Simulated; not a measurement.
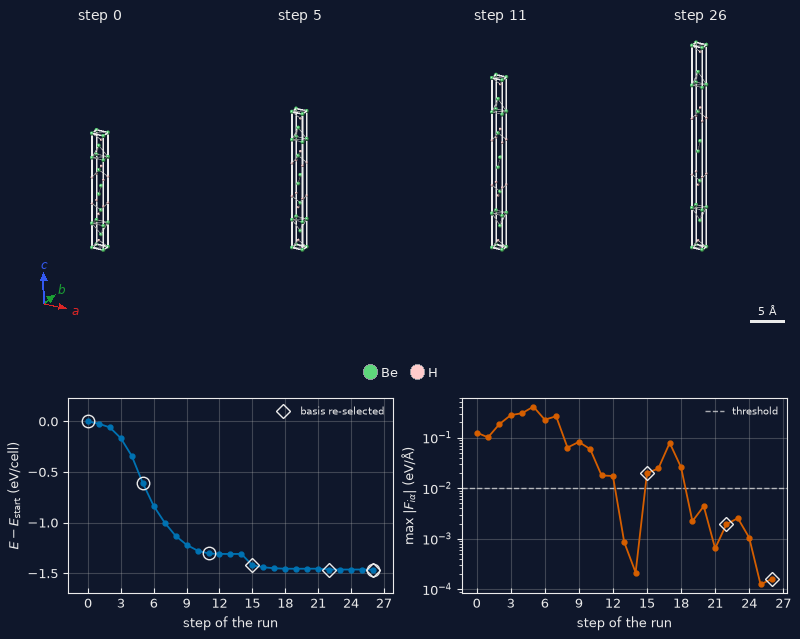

Frames of a relaxation of solid Be$_{3}$H$_{2}$ (built on the tetradymite_166 type), marked on the history of the run. Style: ball-and-stick. Shown: the conventional cell (3 times the calculation's cell), slightly off an axis. Lengths and directions refer to the drawn axes.

Case: tetradymite type (R-3m, No. 166).

Theory: DFT PBE, scalar-relativistic, plane waves, PAW.

The input:
```yaml
crystal:
  lattice:
    - [1.2444876197, 0.7185052622, 5.8822724432]
    - [-1.2444876197, 0.7185052622, 5.8822724432]
    - [0.0, -1.4370105244, 5.8822724432]
  atoms:
    - { symbol: Be, position: [0.0, 0.0, 0.0] }
    - { symbol: Be, position: [0.2124687706, 0.2124687706, 0.2124687706] }
    - { symbol: Be, position: [0.7875312294, 0.7875312294, 0.7875312294] }
    - { symbol: H, position: [0.3851419201, 0.3851419201, 0.3851419201] }
    - { symbol: H, position: [0.6148580799, 0.6148580799, 0.6148580799] }
basis:
  ecutwfc: 420
kpoints:
  mp_grid: { grid: [18, 18, 18] }
hamiltonian:
  xc: pbe
scf:
  occupations: { method: gaussian, width: 0.1 }
output:
  forces: true
  stress: true
  eigenvalues: true
relax:
  adjacent_minimum: "off"
  f_tol: 0.01
  max_steps: 80
  cell: { stress_tol: 0.05 }
```

Run as
```bash
dft run input.yaml --threads 1 --pin off --max-ram 2560MiB --backend cpu --events-out ev --progress --plain --runs-dir out
```

**What happens along the run?**

After 23 accepted moves (26 points after the start) the energy has fallen by 1.463 eV per cell of the calculation. The largest force component goes from 0.13 to 0.00016 eV/Å. The pressure goes from −0.02 to 0.00 GPa. The SCF was repeated 3 times at an unchanged geometry on a basis and grid sized afresh for the cell, which shifted the energy by 0.111 eV per cell of the calculation at most. The largest moves relative to the cell, 0.72 Å, are those of H4 and H5. H5 goes along +c. By element the largest moves are H 0.72 Å, Be 0.49 Å. Cell: a = b 2.489 → 2.234 Å (−10.2 %), c 17.647 → 31.206 Å (+76.8 %). Volume +42.4 %. Among the contacts that change: Be1–Be1 2.489 → 2.234 Å, Be1–H4 1.703 → 1.570 Å, Be2–Be3 2.163 → 2.271 Å. Among the angles between lasting bonds that change: Be3–Be2–Be3 70.3° → 58.9°. The space group stays R-3m (No. 166). Energy changes below include the shifts from bases selected anew. From step 0 to 5: Be atoms move most (0.14 Å), volume +1.1 %, energy −0.608 eV per cell of the calculation. From step 5 to 11: H atoms move most (0.29 Å), volume +18.0 %, energy −0.695 eV per cell of the calculation. From step 11 to 26: H atoms move most (0.18 Å), volume +19.3 %, energy −0.159 eV per cell of the calculation.

The PBE cell relaxation behind this (5 atoms in its input) needed 2.9 min on one thread of Intel Xeon 6975P-C (Granite Rapids), with a peak memory of 0.6 GiB. The host was shared, and the program was a development build.
